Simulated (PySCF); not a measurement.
```xyz
7

N    -2.3634   -1.5410    0.8198
C    -1.5769   -0.7062    0.6670
C    -0.5828    0.2174    0.3138
F    -1.0093    1.1458   -0.5849
C     0.5389   -0.4761   -0.4782
N     1.2976   -1.1341   -0.9913
H    -0.1090    0.7672    1.1512
```

Geometry: GFN2-xTB, MD frame at 250 fs, 600 K.

These are results of PBE0/pcSseg-1, SCF density, gas phase, non-relativistic in PySCF, not measurements.

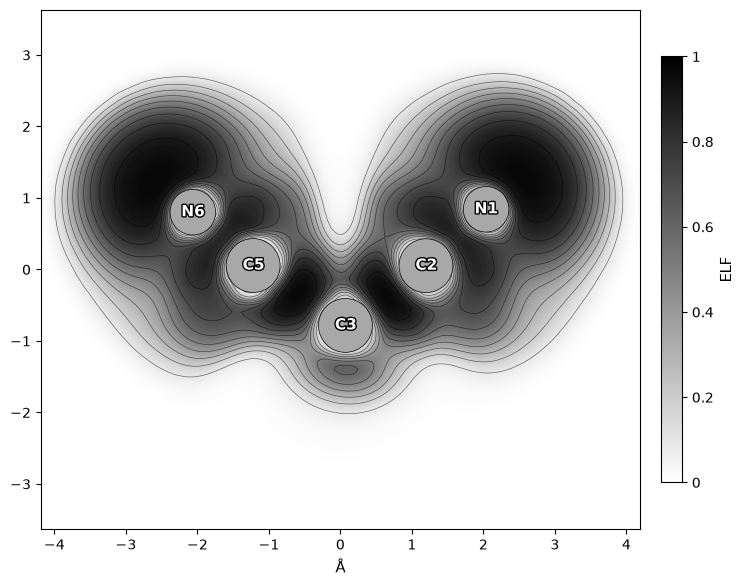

C₃HFN₂ (SMILES N#CC(F)C#N). ELF on the plane of atoms C2, C3 and C5. Grey discs cover the atomic cores.

**Describe what can be read from this map.**

The plane passes through N and C nuclei. C–N (1.13 Å): the ELF peaks at about 0.85 between the atoms; a short, multiple covalent bond. C–C (1.40 Å): the ELF peaks at about 0.95 between the atoms: a covalent bond. C–C (1.54 Å): the ELF peaks at about 0.95 between the atoms; localised, covalent bonding. The ELF also peaks beside N6 and N1, away from the bonds: lone-pair regions.

Cost: the PBE0/pcSseg-1 NMR shielding run behind this (7 atoms in its input) needed 20 s (wall time) on one thread (processor not recorded).
